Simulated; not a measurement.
# Electrostatic potential of C₅H₅N on 2H-MoS₂, top site

C₅H₅N on 2H-MoS₂, top site between vacuum on both sides (PBE-D3(BJ), 6 × 6 k-points in the plane). The curve is the electrostatic potential energy of an electron, averaged over planes parallel to the surface; zero is the valence edge.

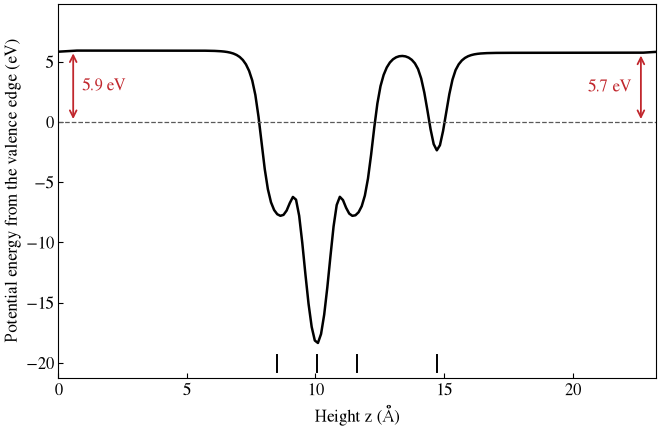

Away from the layers the potential is flat, and its height above the valence edge is the ionisation energy: 5.7 eV on the upper face and 5.9 eV on the lower one. The difference of 0.2 eV is the step that the slab's dipole makes between its two sides. The ticks at the foot mark the four atomic layers, 6.2 Å from the first to the last. Near the atoms the curve depends on how their cores are smoothed; only its flat parts count here. PBE puts the valence edge too high as a rule, so measured ionisation energies tend to be larger.

Values given without a source come from calculations.

Cost of the run (SCF and DOS, PBE-D3(BJ), Mo9H5C5S18N, 38 atoms, k-mesh 6×6×1, cutoff 600 eV): 10 min of wall time on 4 threads of Arm Neoverse V1, shared host.
